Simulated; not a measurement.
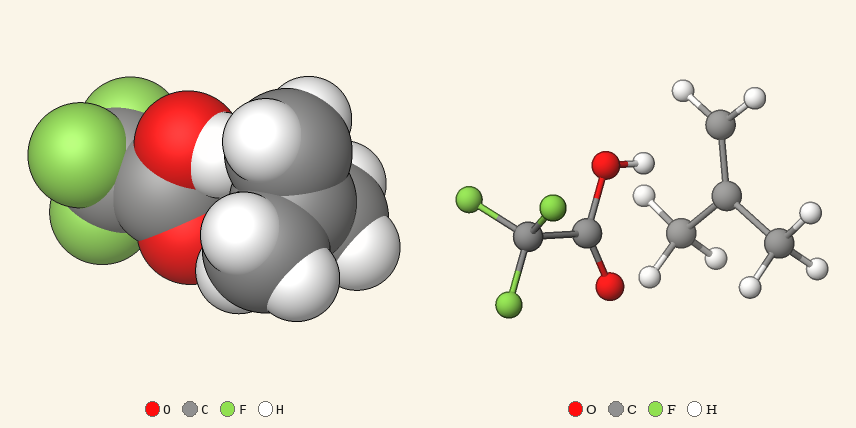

The same structure drawn twice, from different directions.

The computed structure is the end point of a PBE0-D4/def2-TZVP optimisation.

Identify the structure.

Formula C₆H₉F₃O₂. Judged by distances it falls into 2 fragments: C2HF3O2, C4H8. The point group is Cs. Coordination: 1 O bent; 3 C trigonal planar; 3 C tetrahedral.

Timing: the PBE0-D4/def2-TZVP run behind this took 2.2 min of wall time on one NVIDIA H100 GPU, with 4 threads (processor not recorded). Shared GPU; development build.
